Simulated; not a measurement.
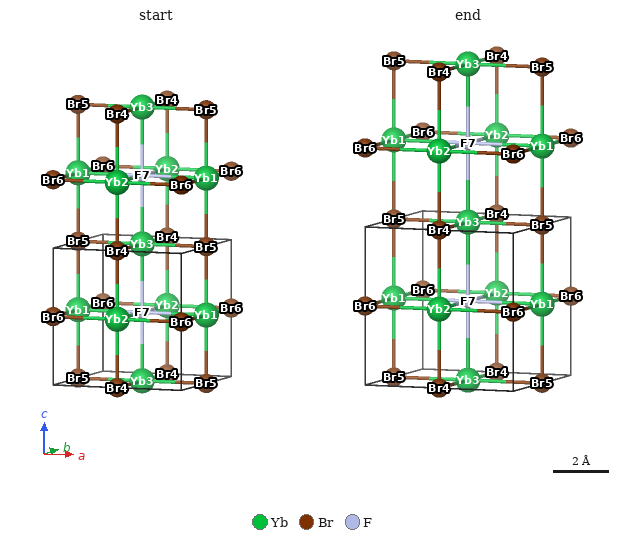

The structure of solid Yb3Br3F (a generated structure, set up in Pm-3m) (coarse preliminary run) before (left) and after (right) a relaxation, at one scale.

The picture is a ball-and-stick view of the cell of the calculation, repeated 1 × 1 × 2 with one cell outlined, seen slightly off an axis.

The calculation used DFT PBE, scalar-relativistic, plane waves, PAW.

Input
```yaml
crystal:
  lattice:
    - [5.04013117, 0.0, 0.0]
    - [0.0, 5.04013117, 0.0]
    - [0.0, 0.0, 5.04013117]
  atoms:
    - { symbol: Yb, position: [0.0, 0.5, 0.5], spin: 1.0 }
    - { symbol: Yb, position: [0.5, 0.0, 0.5], spin: 1.0 }
    - { symbol: Yb, position: [0.5, 0.5, 0.0], spin: 1.0 }
    - { symbol: Br, position: [0.5, 0.0, 0.0] }
    - { symbol: Br, position: [0.0, 0.5, 0.0] }
    - { symbol: Br, position: [0.0, 0.0, 0.5] }
    - { symbol: F, position: [0.5, 0.5, 0.5] }
basis:
  ecutwfc: 420
kpoints:
  mp_grid: { grid: [4, 4, 4] }
hamiltonian:
  xc: pbe
scf:
  occupations: { method: gaussian, width: 0.1 }
  lower_state_search: "off"
output:
  forces: true
  stress: true
  eigenvalues: true
  populations: true
magnetization:
  spin_polarized: true
relax:
  adjacent_minimum: "off"
  f_tol: 0.04
  max_steps: 70
  cell: { stress_tol: 0.4 }
```

Command:
```bash
dft run input.yaml --threads 1 --pin off --max-ram 2048MiB --backend cpu --events-out ev --progress --plain --runs-dir out
```

Summarise the run.

The energy falls by 4.264 eV per cell of the calculation in 6 accepted moves (8 points after the start). All forces vanish by symmetry, so only the cell relaxes. Pressure: 31.24 GPa at the start and 0.22 GPa at the end. The SCF was repeated twice at an unchanged geometry on a basis and grid sized afresh for the cell, which shifted the energy by 0.268 eV per cell of the calculation at most. No atom moves by more than 0.005 Å relative to the cell. The drawn cell changes as follows: a = b = c 5.040 → 5.821 Å (+15.5 %); the volume changes by +54.1 %. Some distances before and after: Yb1–Yb2 3.564 → 4.116 Å, Yb1–Br5 2.520 → 2.911 Å, Yb1–F7 2.520 → 2.911 Å. The space group stays Pm-3m (No. 221). The program noted that the starting moments weren't kept. The run may lie on a higher electronic state than the lowest, so the end point isn't shown to be the ground-state structure. Cost: 3.4 min on 1 thread of Arm Neoverse V2, with other jobs on the host, peak memory 0.58 GiB.

Limits of the set-up: 4f states are treated without a Hubbard U.
